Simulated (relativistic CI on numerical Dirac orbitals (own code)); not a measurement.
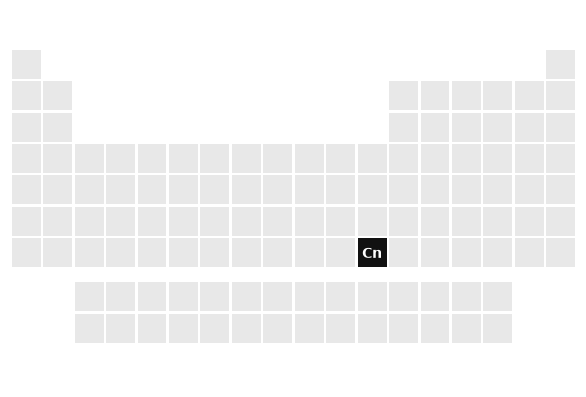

The place of copernicium in the periodic table.

# Cn³⁺: relativistic CI calculation

- system: Cn³⁺.
- method: Dirac-Coulomb-Breit CI, KLI orbitals optimised for each configuration, model QED (radiative potential, 1s self-energy scaled to tabulated hydrogen-like ionisation energies), numerical settings as typed (relativistic CI on numerical Dirac orbitals, in-house)

### Input
```
atom Cn  Z=112  charge=3  electrons=109
nucleus A=285  rms_radius_fm=6.0716
hamiltonian dirac-coulomb  breit=on  qed=on  c_scale=1
orbitals kli  potential=per-configuration
slater_scale 1
correlation none
mixing on
grid step=0.3 r_max=80.9
scf mixing=0.4 start=green max_iterations=93 tolerance=2e-08 node_fill=0.05
configurations
  [Rn] 5f14 6d7 7s2
  [Rn] 5f14 6d8 7s
  [Rn] 5f14 6d9
end
```

Launched within a batch (the task file carries these settings):
```bash
python <driver script> task.json out
```

The program writes its results to a structured record and prints no log; tables and figures of this report are taken from that record.

### Outcome

| quantity | value |
| --- | --- |
| outcome | not converged |
| hardware | 1 CPU thread, shared host |

### What went wrong

The input is odd on purpose: grid. The run did not meet its convergence test, so its last values are not results. Limits: SCF of 1s2 2s2 2p6 3s2 3p6 3d10 4s2 4p6 4d10 4f14 5s2 5p6 5d10 5f14 6s2 6p6 6d7 7s2 stopped: an orbital could not be found.
